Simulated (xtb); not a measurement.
# CH5NOSSi (SMILES N[SiH](O)C=S): a chain of runs

Wanted: an optimisation with harmonic vibrations (singlet CH5NOSSi, GFN2-xTB), then a single-point energy (doublet CH5NOSSi+, GFN2-xTB), then an optimisation with harmonic vibrations (doublet CH5NOSSi+, GFN2-xTB), then the energy (singlet CH5NOSSi, GFN2-xTB), then charged excitations (singlet CH5NOSSi, GFN1-xTB) of CH5NOSSi. 

Program for the calculation: xtb 6.7.1.

## Step 1: The structure to begin with

The species is CH5NOSSi (10 atoms), meant as a singlet with charge 0. As SMILES, `N[SiH](O)C=S`. The shape is that of a GFN2-xTB optimisation. This is one conformer, not always the lowest. The run starts from this shape.

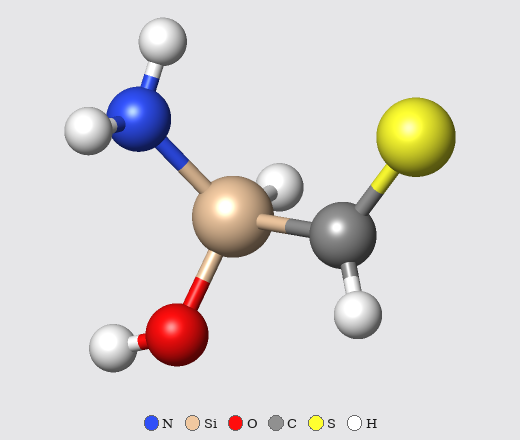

Viewed from a chosen angle; nitrogen blue, silicon light orange, oxygen red, carbon grey, sulfur yellow, hydrogen white.

## Step 2: An optimisation with harmonic vibrations at GFN2-xTB (ALPB ethylacetate) (run 1)

Input file input.xyz:

```xyz
10

N     -1.44256000    -0.37013000     0.54251000
Si     0.15534000    -0.48131000    -0.09435000
O      1.21853000    -0.69127000     1.11429000
C      0.83138000     1.10358000    -0.88848000
S      0.04288000     1.92340000    -2.04217000
H     -1.60515000     0.22329000     1.34218000
H     -2.20172000    -0.26436000    -0.11061000
H      0.13141000    -1.56855000    -1.06492000
H      1.08551000    -1.38176000     1.75722000
H      1.78437000     1.50711000    -0.55567000
```

On the command line:

```sh
$ xtb input.xyz --alpb ethylacetate --ohess tight --gfn 2 --chrg 0 -u 0 -P 1 > input.out
```

What it wrote:

```text
* xtb version 6.7.1
[...]
      * Solvation model:               ALPB
        Solvent                        ethylacetate
[...]
        Solvent mass                       7.2106E+01 g/mol
[...]
          :  # basis functions                  37          :
[...]
          :  # electrons                        30          :
[...]
          :  Hamiltonian                  GFN2-xTB          :
[...]
          :  net charge                          0          :
          :  unpaired electrons                  0          :
[...]
   *** convergence criteria satisfied after 13 iterations ***
[...]
   *** GEOMETRY OPTIMIZATION CONVERGED AFTER 11 ITERATIONS ***
[...]
   *** convergence criteria satisfied after 3 iterations ***
[...]
         ::                     SUMMARY                     ::
         :::::::::::::::::::::::::::::::::::::::::::::::::::::
         :: total energy             -16.680165096408 Eh    ::
         :: total w/o Gsasa/hb       -16.670874974642 Eh    ::
         :: gradient norm              0.000126968143 Eh/a0 ::
         :: HOMO-LUMO gap              0.993992524852 eV    ::
         ::.................................................::
         :: SCC energy               -16.832600594841 Eh    ::
         :: -> isotropic ES            0.055454978283 Eh    ::
         :: -> anisotropic ES          0.001203722419 Eh    ::
         :: -> anisotropic XC          0.006132312069 Eh    ::
         :: -> dispersion             -0.006538080461 Eh    ::
         :: -> Gsolv                  -0.013076826971 Eh    ::
         ::    -> Gelec               -0.003786705205 Eh    ::
         ::    -> Gsasa               -0.009087553680 Eh    ::
         ::    -> Ghb                 -0.002621364793 Eh    ::
         ::    -> Gshift               0.002418796707 Eh    ::
[...]
        15        2.0000           -0.3489663              -9.4959 (HOMO)
        16                         -0.3124375              -8.5019 (LUMO)
[...]
     #   Z          covCN         q      C6AA      α(0)
     1   7 N        2.541    -0.407    30.598     8.215
     2  14 Si       3.461     0.533   101.573    19.605
     3   8 O        1.576    -0.485    22.613     6.417
     4   6 C        2.775    -0.040    28.986     8.818
     5  16 S        1.048    -0.274   150.913    20.777
     6   1 H        0.861     0.185     1.185     1.705
     7   1 H        0.861     0.179     1.220     1.730
     8   1 H        0.920    -0.067     4.541     3.333
     9   1 H        0.810     0.334     0.626     1.242
    10   1 H        0.925     0.043     2.414     2.430
[...]
molecular dipole:
                 x           y           z       tot (Debye)
 q only:       -0.465      -1.202       1.281
   full:       -0.288      -0.913       1.326       4.158
molecular quadrupole (traceless):
[...]
 projected vibrational frequencies (cm⁻¹)
eigval :       -0.00    -0.00     0.00     0.00     0.00     0.00
eigval :       42.35   120.79   201.53   231.24   236.32   275.16
eigval :      323.56   558.58   581.06   645.59   658.13   688.34
eigval :      798.52   809.72   876.77   940.27  1095.44  1228.63
eigval :     1495.35  2285.43  2952.91  3450.78  3502.69  3639.51
 reduced masses (amu)
   1: 20.71   2: 19.97   3: 21.29   4: 22.47   5: 21.73   6: 20.48   7: 13.99   8: 17.67
   9:  8.95  10: 12.17  11: 13.60  12: 18.89  13:  3.71  14:  3.60  15:  5.05  16:  9.50
[...]
          | TOTAL ENERGY              -16.680165095956 Eh   |
          | TOTAL ENTHALPY            -16.608409828539 Eh   |
          | TOTAL FREE ENERGY         -16.649348590125 Eh   |
          | GRADIENT NORM               0.000126876023 Eh/α |
[...]
```

Standard error:

```text
normal termination of xtb
```

It also wrote vibspectrum:

```text
$vibrational spectrum
#  mode     symmetry     wave number   IR intensity    selection rules
#                         cm**(-1)      (km*mol⁻¹)        IR
     1                      -0.00         0.00000          -
     2                      -0.00         0.00000          -
     3                       0.00         0.00000          -
     4                       0.00         0.00000          -
     5                       0.00         0.00000          -
     6                       0.00         0.00000          -
     7        a             42.35         5.41354         YES
     8        a            120.79         3.13188         YES
     9        a            201.53         5.19201         YES
    10        a            231.24        14.78544         YES
    11        a            236.32        14.02513         YES
    12        a            275.16         8.21945         YES
    13        a            323.56       162.37708         YES
    14        a            558.58       222.73426         YES
    15        a            581.06        84.71741         YES
    16        a            645.59       207.39070         YES
    17        a            658.13        21.55828         YES
    18        a            688.34       177.03460         YES
    19        a            798.52       174.49558         YES
    20        a            809.72       138.70206         YES
    21        a            876.77       186.02577         YES
    22        a            940.27       254.57316         YES
    23        a           1095.44         6.88411         YES
    24        a           1228.63         4.90006         YES
    25        a           1495.35        69.07408         YES
    26        a           2285.43       278.55248         YES
    27        a           2952.91        35.37004         YES
    28        a           3450.78        23.06901         YES
    29        a           3502.69         5.99285         YES
    30        a           3639.51        52.67085         YES
$end
```

It also wrote xtbopt.xyz:

```text
10
 energy: -16.680165096408 gnorm: 0.000126968143 xtb: 6.7.1
N           -1.44573616921309       -0.36545432346906        0.55262236903786
Si           0.14416564822765       -0.48290281717944       -0.09375117835486
O            1.22012010874938       -0.69513528146157        1.10070103502110
C            0.82720502014824        1.10585795856551       -0.88548504117621
S            0.09727622650065        1.88795505266871       -2.10438451106238
H           -1.60044168857310        0.21604266875246        1.36341938405617
H           -2.21644188831051       -0.26559111951504       -0.08826185563558
H            0.12520420163152       -1.55169579209931       -1.08579506219149
H            1.09765253153632       -1.38667431877233        1.74817065092443
H            1.75098600930294        1.53759797256244       -0.50723579058414
```

Wall time 0.51 s (1 thread of Intel Xeon Platinum 8488C (Sapphire Rapids), shared host).

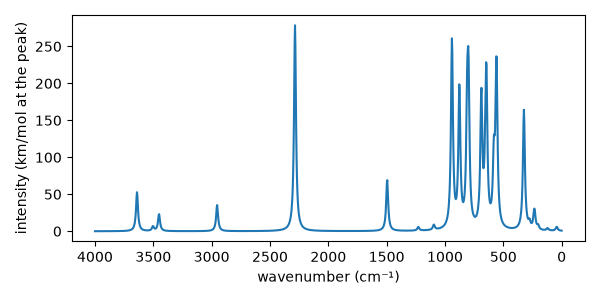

Harmonic infrared spectrum, unscaled, lines broadened by 10 cm⁻¹.

## Step 3: The doublet cation: a single-point energy at GFN2-xTB (ALPB ethylacetate) (run 2)

Input file input.xyz:

```xyz
10
CH5NOSSi
N     -1.44573600    -0.36546300     0.55261700
Si     0.14416900    -0.48290200    -0.09375200
O      1.22012000    -0.69513100     1.10070400
C      0.82720200     1.10586400    -0.88548000
S      0.09727400     1.88795900    -2.10438100
H     -1.60044800     0.21603200     1.36341400
H     -2.21644000    -0.26560300    -0.08827000
H      0.12521600    -1.55169300    -1.08579700
H      1.09765400    -1.38667200     1.74817200
H      1.75098000     1.53760800    -0.50722700
```

On the command line:

```sh
$ xtb input.xyz --alpb ethylacetate --scc --chrg 1 -u 1 --gfn 2 --parallel 1 > input.out
```

What it wrote:

```text
* xtb version 6.7.1
[...]
      * Solvation model:               ALPB
        Solvent                        ethylacetate
[...]
        Solvent mass                       7.2106E+01 g/mol
[...]
          :  # basis functions                  37          :
[...]
          :  # electrons                        29          :
[...]
          :  Hamiltonian                  GFN2-xTB          :
[...]
          :  net charge                          1          :
          :  unpaired electrons                  1          :
[...]
   *** convergence criteria satisfied after 14 iterations ***
[...]
         ::                     SUMMARY                     ::
         :::::::::::::::::::::::::::::::::::::::::::::::::::::
         :: total energy             -16.280541079928 Eh    ::
         :: total w/o Gsasa/hb       -16.269987620140 Eh    ::
         :: gradient norm              0.069843110966 Eh/a0 ::
         :: HOMO-LUMO gap              1.207559168616 eV    ::
         ::.................................................::
         :: SCC energy               -16.432976574488 Eh    ::
         :: -> isotropic ES            0.124545528549 Eh    ::
         :: -> anisotropic ES         -0.003425404532 Eh    ::
         :: -> anisotropic XC          0.003852327769 Eh    ::
         :: -> dispersion             -0.005775318045 Eh    ::
         :: -> Gsolv                  -0.073366650685 Eh    ::
         ::    -> Gelec               -0.062813190897 Eh    ::
         ::    -> Gsasa               -0.009087553458 Eh    ::
         ::    -> Ghb                 -0.003884703037 Eh    ::
         ::    -> Gshift               0.002418796707 Eh    ::
[...]
        15        1.0000           -0.4441343             -12.0855 (HOMO)
        16                         -0.3997573             -10.8780 (LUMO)
[...]
     #   Z          covCN         q      C6AA      α(0)
     1   7 N        2.541    -0.356    29.209     8.026
     2  14 Si       3.461     0.553   101.061    19.556
     3   8 O        1.576    -0.436    21.610     6.273
     4   6 C        2.775    -0.074    29.829     8.945
     5  16 S        1.048     0.281   128.391    19.164
     6   1 H        0.861     0.236     0.938     1.517
     7   1 H        0.861     0.226     0.982     1.552
     8   1 H        0.920     0.021     2.715     2.577
     9   1 H        0.810     0.368     0.548     1.162
    10   1 H        0.925     0.181     1.199     1.712
[...]
molecular dipole:
                 x           y           z       tot (Debye)
 q only:       -0.241       0.644      -0.800
   full:       -0.138       1.046      -0.971       3.645
molecular quadrupole (traceless):
[...]
          | TOTAL ENERGY              -16.280541079928 Eh   |
          | GRADIENT NORM               0.069843110966 Eh/α |
          | HOMO-LUMO GAP               1.207559168616 eV   |
           -------------------------------------------------
[...]
```

Standard error:

```text
normal termination of xtb
```

It took 0.051 s on 1 thread of Intel Xeon Platinum 8488C (Sapphire Rapids), shared host.

(Part 1 of 2 ends here.)
